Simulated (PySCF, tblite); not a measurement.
# C7H9BBrCl: geometry, infrared bands and NMR shifts

What infrared bands and NMR shifts should C7H9BBrCl (`C=C(C)CCC#CB(Cl)Br`) show?

Computed with tblite 0.8.0 and PySCF 2.14.0, with density-fitted response routines of our own, on a single molecule in the gas phase. Atoms count from 0, in the outputs and in this text.

**1. Starting geometry**

19 atoms, charge 0, multiplicity 1; geometry from: force field or distance geometry start.

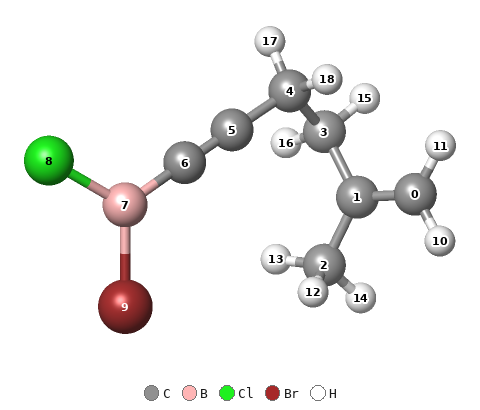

As it starts; carbon grey, boron pink, chlorine green, bromine red, hydrogen white, atoms numbered.

**2. Geometry optimisation with GFN2-xTB**

The job: settings as JSON, then the geometry in Å.

```
{"job": {"kind": "relax", "xc": "GFN2-xTB", "basis": "xTB"}, "charge": 0, "multiplicity": 1}
C     -2.368700     0.179000     0.645600
C     -1.426500     0.226600    -0.303300
C     -0.922700     1.550800    -0.791200
C     -0.845300    -1.056000    -0.856600
C      0.099000    -1.746900     0.156400
C      1.277600    -0.914800     0.406300
C      2.245100    -0.216100     0.614200
B      3.464500     0.683500     0.882300
Cl     5.098500    -0.079800     1.267300
Br     3.314600     2.645100     0.557800
H     -2.801600     1.095900     1.049000
H     -2.754000    -0.769700     1.023100
H     -0.527200     2.146900     0.061900
H     -0.124600     1.430700    -1.553500
H     -1.774700     2.122700    -1.256300
H     -1.677200    -1.758600    -1.086400
H     -0.295700    -0.865700    -1.792900
H      0.434900    -2.721600    -0.272200
H     -0.425800    -1.942700     1.112700
```

Run with:

```
$ OMP_NUM_THREADS=1 python probes_run.py task.json out
```

One launch serves the whole session: the jobs run in the order shown.

What it wrote:

```text
step      E/eV     max force
  0    -800.54752    1.809
  1    -800.67025    2.308
  2    -800.80126    1.551
  3    -800.86373    0.776
  4    -800.88392    0.477
  5    -800.89069    0.234
  6    -800.89654    0.190
  7    -800.89957    0.148
  8    -800.90158    0.089
  9    -800.90276    0.073
 10    -800.90357    0.075
 11    -800.90434    0.059
 12    -800.90527    0.077
 13    -800.90618    0.068
 14    -800.90678    0.053
 15    -800.90711    0.040
 16    -800.90738    0.047
 17    -800.90769    0.044
 18    -800.90802    0.045
 19    -800.90837    0.050
 20    -800.90879    0.067
 21    -800.90928    0.079
 22    -800.90974    0.056
 23    -800.91006    0.049
 24    -800.91030    0.044
 25    -800.91058    0.051
 26    -800.91097    0.056
 27    -800.91145    0.053
 28    -800.91199    0.065
 29    -800.91262    0.076
 30    -800.91347    0.099
 31    -800.91461    0.100
 32    -800.91595    0.081
 33    -800.91717    0.091
 34    -800.91815    0.076
 35    -800.91896    0.074
 36    -800.91963    0.069
 37    -800.92025    0.053
 38    -800.92092    0.062
 39    -800.92165    0.066
 40    -800.92235    0.070
 41    -800.92291    0.076
 42    -800.92339    0.073
 43    -800.92391    0.058
 44    -800.92454    0.063
 45    -800.92533    0.079
 46    -800.92630    0.096
 47    -800.92740    0.102
 48    -800.92854    0.092
 49    -800.92958    0.105
 50    -800.93037    0.082
 51    -800.93097    0.065
 52    -800.93154    0.059
 53    -800.93217    0.060
 54    -800.93247    0.057
 55    -800.93280    0.039
 56    -800.93304    0.035
 57    -800.93330    0.045
 58    -800.93354    0.041
 59    -800.93373    0.034
 60    -800.93385    0.030
 61    -800.93395    0.031
 62    -800.93404    0.035
 63    -800.93412    0.025
 64    -800.93418    0.024
 65    -800.93423    0.021
 66    -800.93431    0.029
 67    -800.93442    0.034
 68    -800.93453    0.025
 69    -800.93463    0.023
 70    -800.93472    0.021
 71    -800.93484    0.031
 72    -800.93502    0.045
 73    -800.93526    0.049
 74    -800.93549    0.033
 75    -800.93564    0.027
 76    -800.93576    0.023
 77    -800.93590    0.031
 78    -800.93612    0.043
 79    -800.93647    0.056
 80    -800.93700    0.066
 81    -800.93776    0.072
 82    -800.93876    0.074
 83    -800.93964    0.111
 84    -800.93853    0.210
 85    -800.94155    0.093
 86    -800.94240    0.067
 87    -800.94424    0.137
 88    -800.94505    0.093
 89    -800.94642    0.070
 90    -800.94749    0.117
 91    -800.94826    0.070
 92    -800.94973    0.069
 93    -800.95215    0.105
 94    -800.95353    0.112
 95    -800.95430    0.162
 96    -800.95553    0.071
 97    -800.95678    0.052
 98    -800.95831    0.075
 99    -800.95943    0.070
100    -800.96020    0.078
101    -800.96096    0.076
102    -800.96149    0.085
103    -800.96212    0.044
104    -800.96284    0.045
105    -800.96333    0.113
106    -800.96390    0.178
107    -800.96471    0.070
108    -800.96613    0.167
109    -800.96728    0.195
110    -800.96844    0.103
111    -800.96959    0.108
112    -800.97082    0.134
113    -800.97185    0.120
114    -800.97276    0.079
115    -800.97325    0.087
116    -800.97374    0.090
117    -800.97409    0.058
118    -800.97448    0.047
119    -800.97478    0.042
120    -800.97526    0.056
121    -800.97563    0.040
122    -800.97582    0.035
123    -800.97590    0.035
124    -800.97598    0.032
125    -800.97607    0.022
126    -800.97616    0.017
127    -800.97624    0.020
128    -800.97631    0.025
129    -800.97641    0.028
130    -800.97653    0.026
131    -800.97664    0.021
132    -800.97672    0.016
133    -800.97676    0.013
134    -800.97680    0.014
135    -800.97683    0.014
136    -800.97688    0.019
137    -800.97694    0.019
138    -800.97699    0.016
139    -800.97704    0.019
140    -800.97709    0.018
141    -800.97714    0.016
142    -800.97718    0.015
143    -800.97720    0.011
144    -800.97722    0.009
```

The steps of the relaxation: (not every step is listed)

| step | energy from step 0 (eV) | largest force (eV/Å) |
| --- | --- | --- |
| 0 | 0.0000 | 1.8093 |
| 1 | -0.1227 | 2.3080 |
| 2 | -0.2537 | 1.5515 |
| 3 | -0.3162 | 0.7759 |
| 4 | -0.3364 | 0.4772 |
| 5 | -0.3432 | 0.2341 |
| 6 | -0.3490 | 0.1900 |
| 7 | -0.3521 | 0.1476 |
| 8 | -0.3541 | 0.0886 |
| 21 | -0.3618 | 0.0791 |
| 34 | -0.3706 | 0.0759 |
| 47 | -0.3799 | 0.1018 |
| 60 | -0.3863 | 0.0301 |
| 73 | -0.3877 | 0.0489 |
| 86 | -0.3949 | 0.0666 |
| 99 | -0.4119 | 0.0702 |
| 112 | -0.4233 | 0.1336 |
| 125 | -0.4286 | 0.0220 |
| 138 | -0.4295 | 0.0163 |
| 139 | -0.4295 | 0.0191 |
| 140 | -0.4296 | 0.0179 |
| 141 | -0.4296 | 0.0162 |
| 142 | -0.4297 | 0.0153 |
| 143 | -0.4297 | 0.0107 |
| 144 | -0.4297 | 0.0092 |

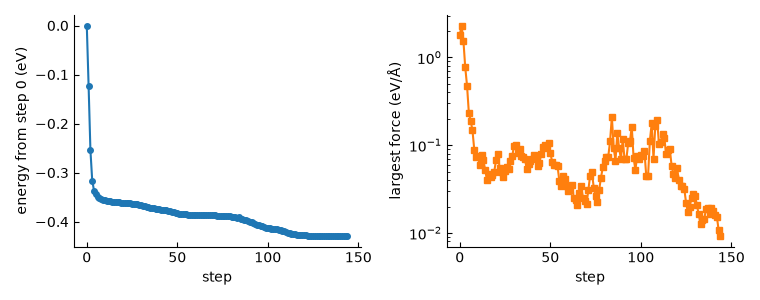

Energy and largest force along the relaxation.

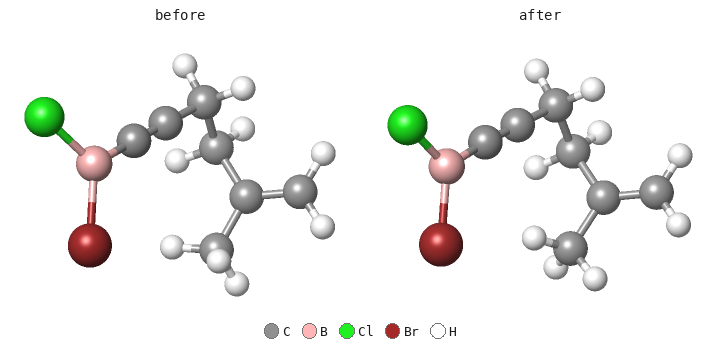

Before and after, at one scale.

Close pairs (by a distance rule), those that changed most:

| bond | before (Å) | after (Å) | change (Å) |
| --- | --- | --- | --- |
| B7–Cl8 | 1.844 | 1.725 | -0.119 |
| B7–Br9 | 1.994 | 1.894 | -0.099 |
| C6–B7 | 1.539 | 1.494 | -0.044 |
| C2–H14 | 1.127 | 1.090 | -0.037 |
| C2–H12 | 1.113 | 1.086 | -0.027 |
| C4–C5 | 1.464 | 1.439 | -0.025 |
| C4–H17 | 1.116 | 1.094 | -0.022 |
| C2–H13 | 1.110 | 1.089 | -0.021 |

The end geometry stands in the next job.

**3. Vibrational analysis with GFN2-xTB**

The job: settings as JSON, then the geometry in Å.

```
{"job": {"kind": "ir", "xc": "GFN2-xTB", "basis": "xTB"}, "charge": 0, "multiplicity": 1}
C     -2.370416     0.180190     0.739761
C     -1.439430     0.239711    -0.199039
C     -0.837258     1.527293    -0.663484
C     -0.909369    -1.010823    -0.854979
C      0.110279    -1.734172     0.045342
C      1.279703    -0.933573     0.294924
C      2.259274    -0.249761     0.489606
B      3.422626     0.659715     0.719171
Cl     4.908480     0.081763     1.376918
Br     3.247970     2.492762     0.273890
H     -2.743064     1.064643     1.226421
H     -2.801497    -0.754696     1.058758
H     -1.240800     2.371016    -0.111558
H      0.243807     1.510086    -0.535388
H     -1.042568     1.672943    -1.723661
H     -1.730310    -1.703352    -1.051436
H     -0.433413    -0.761326    -1.804484
H      0.421269    -2.672835    -0.423338
H     -0.355087    -1.970332     1.006633
```

What it wrote:

```text
mode    cm-1     km/mol
  1       8.0      0.08
  2      22.2      0.14
  3      42.1      1.41
  4      77.8      0.12
  5      94.5      0.37
  6     141.5      0.30
  7     155.5      0.74
  8     191.6      4.34
  9     226.1      1.50
 10     324.3      5.66
 11     339.1      4.79
 12     379.2      0.57
 13     399.8      4.19
 14     418.6      0.35
 15     445.9     47.86
 16     458.0      6.55
 17     556.9      0.74
 18     711.9      1.18
 19     733.1     96.60
 20     808.5      7.11
 21     819.7    125.18
 22     896.5     21.57
 23     913.1     36.63
 24     949.2      7.20
 25     996.8      4.53
 26    1017.9     18.18
 27    1042.0      1.00
 28    1053.0     11.84
 29    1133.3      1.01
 30    1177.7      3.50
 31    1216.0     54.96
 32    1268.7      7.29
 33    1310.8      6.61
 34    1330.3     10.05
 35    1398.4      2.17
 36    1419.7     10.42
 37    1422.5      1.41
 38    1471.5      2.63
 39    1476.8      5.83
 40    1487.9      1.49
 41    1728.9     24.92
 42    2293.4    460.36
 43    2942.2     16.33
 44    2958.5      9.50
 45    2980.5     42.61
 46    2997.6     21.47
 47    3006.6     29.16
 48    3029.0     13.50
 49    3058.3     18.15
 50    3099.3     26.28
 51    3129.7     39.86
```

Which atoms move in the most intense modes:

| cm⁻¹ | km/mol | atoms |
| --- | --- | --- |
| 446 | 47.9 | B7 60 %, C6 27 % |
| 733 | 96.6 | B7 85 % |
| 820 | 125.2 | B7 31 %, C4 18 %, C3 13 %, H15 12 % |
| 913 | 36.6 | C4 17 %, C3 16 %, C2 12 %, H15 12 % |
| 1216 | 55.0 | B7 28 %, C6 18 %, C5 17 %, H17 16 % |
| 2293 | 460.4 | C5 52 %, C6 47 % |
| 2980 | 42.6 | H15 87 % |
| 3130 | 39.9 | H10 76 %, H11 15 % |

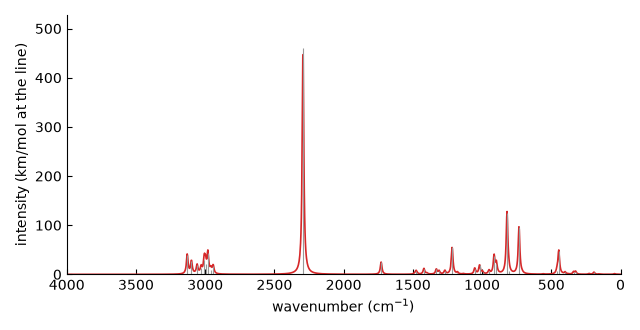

The infrared spectrum from these modes, unscaled. Lines are broadened to a width of 14 cm⁻¹ (Lorentzian).

**4. Shielding tensors: PBE0/pcSseg-1**

The job, as its differences from that of step 3:

```diff
@@ -1,2 +1,2 @@
-{"job": {"kind": "ir", "xc": "GFN2-xTB", "basis": "xTB"}, "charge": 0, "multiplicity": 1}
+{"job": {"kind": "nmr", "xc": "PBE0", "basis": "pcSseg-1"}, "charge": 0, "multiplicity": 1}
 C     -2.370416     0.180190     0.739761
```

Method: GIAO PBE0/pcSseg-1 NMR shielding, non-relativistic, gas phase.

What it wrote:

```text
coarse grid: 77336 points
cycle   1  E = -3330.1621600752  dE =  1.305e-01  |g| = 8.297e-01  |ddm| = 4.609e+00
cycle   2  E = -3330.1630613978  dE = -9.013e-04  |g| = 6.010e-01  |ddm| = 9.844e-01
cycle   3  E = -3330.2275007397  dE = -6.444e-02  |g| = 1.591e-01  |ddm| = 6.089e-01
cycle   4  E = -3330.2317313039  dE = -4.231e-03  |g| = 8.924e-02  |ddm| = 1.669e-01
cycle   5  E = -3330.2336288911  dE = -1.898e-03  |g| = 1.970e-02  |ddm| = 7.933e-02
cycle   6  E = -3330.2337244823  dE = -9.559e-05  |g| = 4.484e-03  |ddm| = 2.303e-02
cycle   7  E = -3330.2337292729  dE = -4.791e-06  |g| = 1.391e-03  |ddm| = 5.857e-03
final grid: 162832 points
cycle   8  E = -3330.2337223183  dE =  8.443e-07  |g| = 2.326e-03  |ddm| = 4.615e-03
cycle   9  E = -3330.2337194152  dE =  2.903e-06  |g| = 4.103e-03  |ddm| = 6.047e-03
cycle  10  E = -3330.2337237102  dE = -4.295e-06  |g| = 2.070e-04  |ddm| = 3.740e-03
cycle  11  E = -3330.2337237209  dE = -1.073e-08  |g| = 6.588e-05  |ddm| = 2.409e-04
cycle  12  E = -3330.2337237219  dE = -9.895e-10  |g| = 1.937e-05  |ddm| = 6.190e-05
converged SCF energy = -3330.2337237219

GIAO shielding tensors (ppm)
atom      isotropic    diamagn.    paramagn.     s11        s22        s33       span
  0 C       68.514     253.188    -184.674    -40.169     96.951    148.761    188.930
  1 C       29.983     262.166    -232.183    -96.258     24.778    161.428    257.687
  2 C      156.785     247.985     -91.201    140.335    146.137    183.883     43.548
  3 C      149.297     249.803    -100.506    142.287    142.990    162.613     20.326
  4 C      159.134     251.137     -92.003    150.201    156.066    171.135     20.934
  5 C       50.924     270.450    -219.526    -24.659     -5.511    182.941    207.600
  6 C       91.288     261.944    -170.656      1.158      6.951    265.756    264.598
  7 B       53.262     194.426    -141.164     27.613     37.116     95.057     67.444
  8 Cl     646.218    1144.771    -498.553    328.697    710.468    899.488    570.791
  9 Br    2051.839    3124.455   -1072.617   1354.066   2386.462   2414.989   1060.923
 10 H       26.314      31.697      -5.383     23.145     25.205     30.594      7.449
 11 H       26.614      32.046      -5.432     22.837     25.323     31.683      8.847
 12 H       29.763      31.442      -1.680     26.211     28.452     34.624      8.413
 13 H       28.777      32.785      -4.008     22.631     27.634     36.065     13.434
 14 H       29.749      29.785      -0.036     26.618     27.645     34.983      8.365
 15 H       29.297      31.744      -2.447     25.048     27.675     35.167     10.119
 16 H       29.790      32.495      -2.704     27.407     28.928     33.035      5.628
 17 H       28.850      28.207       0.643     23.401     27.674     35.475     12.075
 18 H       29.088      30.826      -1.738     24.979     27.995     34.289      9.310
```

It took 2.3 min on 1 thread of Arm Neoverse N1, shared host; peak memory 1.1 GiB.

Shifts follow as δ = σ(reference) − σ, with reference shieldings (ppm) from runs at the same level and on the same kind of geometry: 1H TMS 31.72, 13C TMS 186.9, 11B BF3·OEt2 100.1, 35Cl HCl 950, 79Br HBr 2622. The references are single molecules in the gas phase. Atoms listed in one row are averaged.

| atoms | environment | σ (ppm) | δ (ppm) | δ scaled to CDCl3 |
| --- | --- | --- | --- | --- |
| C1 | fully substituted alkene carbon | 30.0 | 156.9 | 151.3 |
| C5 | alkyne carbon | 50.9 | 136.0 | 130.8 |
| C0 | terminal =CH2 carbon | 68.5 | 118.4 | 113.7 |
| C6 | alkyne carbon | 91.3 | 95.6 | 91.4 |
| C3 | allylic sp3 CH2 | 149.3 | 37.6 | 34.8 |
| C2 | allylic methyl carbon | 156.8 | 30.1 | 27.5 |
| C4 | propargylic sp3 CH2 | 159.1 | 27.8 | 25.2 |
| H10 | hydrogen on a terminal =CH2 carbon | 26.31 | 5.40 | 5.20 |
| H11 | hydrogen on a terminal =CH2 carbon | 26.61 | 5.10 | 4.92 |
| H17, H18 | hydrogen on a propargylic sp3 CH2 | 28.97 | 2.75 | 2.70 |
| H12, H13, H14 | hydrogen on an allylic methyl carbon | 29.43 | 2.29 | 2.26 |
| H15, H16 | hydrogen on an allylic sp3 CH2 | 29.54 | 2.17 | 2.15 |
| B7 | boron bonded to C, Br, Cl | 53.3 | 46.8 | – |
| Cl8 | chlorine bonded to B | 646 | 304 | – |
| Br9 | bromine bonded to B | 2052 | 570 | – |

The scaled column applies a straight-line fit of computed shieldings to shifts measured in CDCl3, with any fitted terms for Cl, Br or S neighbours (root-mean-square error 0.16 ppm for H, 1.9 ppm for C).

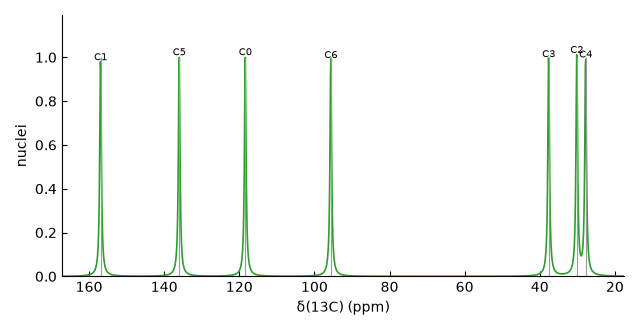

13C lines at the computed shifts, without couplings. Lines are broadened to a width of 0.52 ppm (Lorentzian).

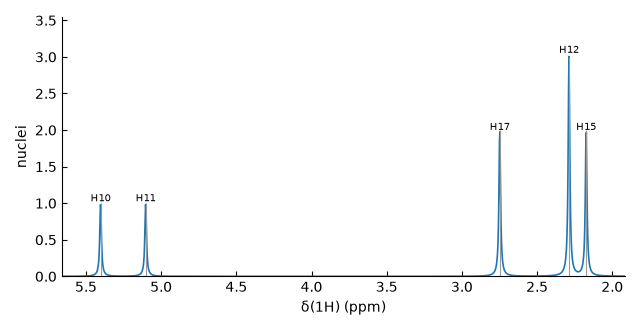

1H lines at the computed shifts, without couplings. Lines are broadened to a width of 0.01 ppm (Lorentzian).

The run also stored atomic charges by several schemes (e):

```
atoms  Mulliken    IAO  Hirshfeld  ESP fit
   C0     -0.05  -0.35      -0.12    -0.57
   C1     -0.48   0.03       0.02     0.26
   C2     -0.14  -0.42      -0.12    -0.55
   C3     -0.13  -0.26      -0.06    -0.14
   C4     -0.18  -0.27      -0.04     0.04
   C5     -0.04   0.05       0.02    -0.12
   C6     -0.27  -0.20      -0.16    -0.10
   B7      0.48   0.05       0.14     0.16
  Cl8     -0.16  -0.02      -0.05    -0.09
  Br9     -0.19   0.01      -0.03    -0.07
```

Mulliken charges:

C0 -0.05; C1 -0.48; C2 -0.14; C3 -0.13; C4 -0.18; C5 -0.04; C6 -0.27; B7 0.48; Cl8 -0.16; Br9 -0.19; H10 0.10; H11 0.09; H12 0.11; H13 0.16; H14 0.12; H15 0.13; H16 0.12; H17 0.16; H18 0.17

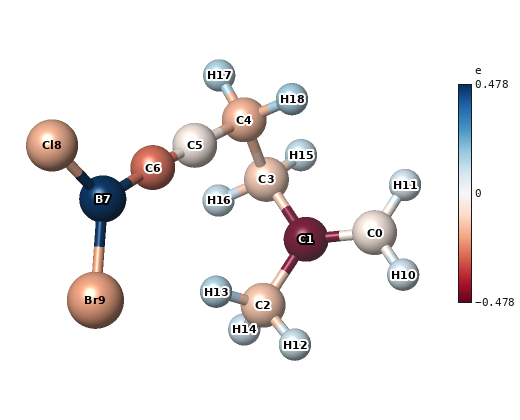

Mulliken charges, as colours on the atoms.

Mayer bond orders: C0–C1 1.98, C1–C2 1.05, C1–C3 1.01, C3–C4 1.05, C4–C5 1.08, C5–C6 2.59, C6–B7 1.12, B7–Cl8 1.15, B7–Br9 1.08.

The fields below are evaluated on a grid from the run's orbitals.

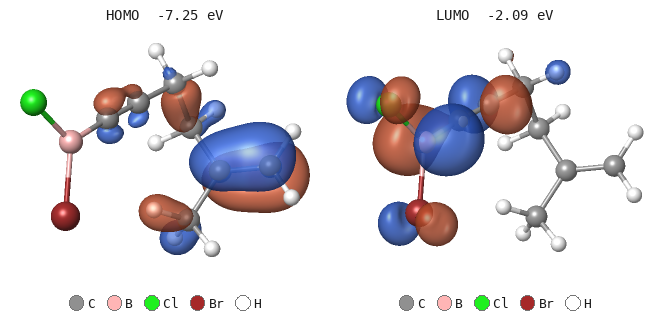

PBE0/pcSseg-1 orbitals near the gap, drawn at the value that encloses 70 % of each; the two colours are the two signs.

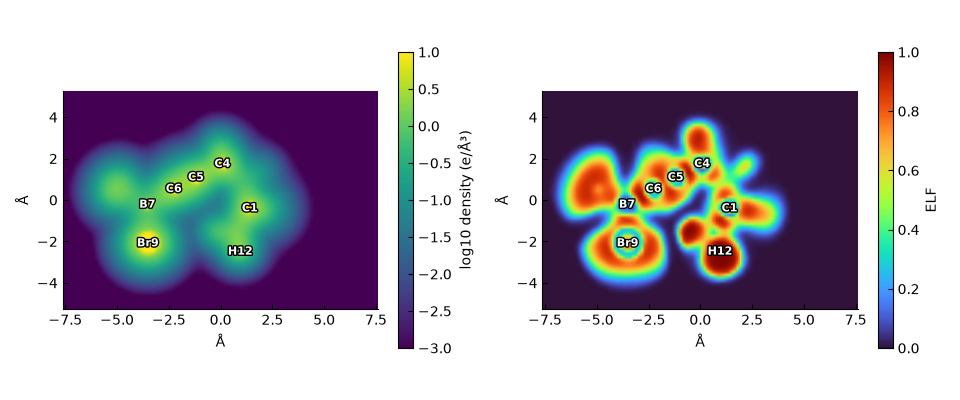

Density (left) and ELF (right) in a plane through or near 7 of the atoms.

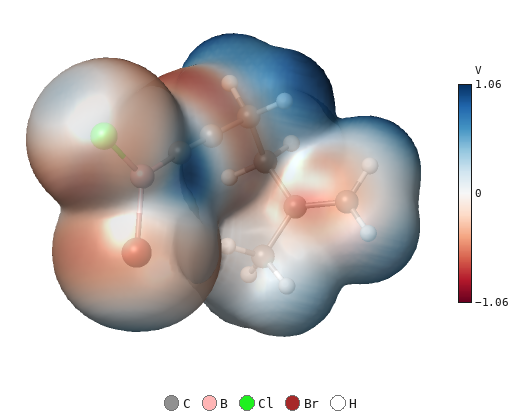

The potential that a unit positive charge feels on the 0.002 e/bohr³ surface, from -0.58 V near C0 to 1.06 V near H17.

**5. Results**

| quantity | value |
| --- | --- |
| strongest single infrared mode (GFN2-xTB) | 2293 cm⁻¹, 460 km/mol |
| zero-point energy (GFN2-xTB) | 88.0 kcal/mol |
| 13C shifts against TMS (PBE0/pcSseg-1) | 156.9, 136.0, 118.4, 95.6, 37.6, 30.1, 27.8 ppm |
| 1H shifts against TMS (PBE0/pcSseg-1, means over atoms taken as alike) | 5.40, 5.10, 2.75, 2.29, 2.17 ppm |
| 11B shifts against BF3·OEt2 (PBE0/pcSseg-1) | 46.8 ppm |
| 35Cl shifts against HCl (PBE0/pcSseg-1) | 304 ppm |
| 79Br shifts against HBr (PBE0/pcSseg-1) | 570 ppm |
| surface potential, least and greatest | -0.58 V and 1.06 V |

**Reading.** Over 144 steps the energy fell by 0.430 eV; of the close pairs, B7–Cl8 changed most, 1.844 to 1.725 Å. No mode is imaginary among the 51: a minimum at this level. The strongest single mode, at 2293 cm⁻¹, moves mainly C5 and C6. GFN2-xTB is a fitted tight-binding method: band positions and strengths are rough. Its intensities can rank the bands wrongly. C1 (fully substituted alkene carbon) lies farthest downfield among carbon, at 156.9 ppm; as expected for a trigonal carbon in a double bond. At PBE0/pcSseg-1: Shielding is most anisotropic at Br9 (span 1061 ppm, paramagnetic term -1073 ppm). At PBE0/pcSseg-1, counted by nearest atom on the grid, the HOMO lies on C0 37 %; C1 27 %, the LUMO on B7 44 %; C5 21 %. Spin-orbit coupling is left out, which matters for shieldings and couplings at and beside the heavy atoms.
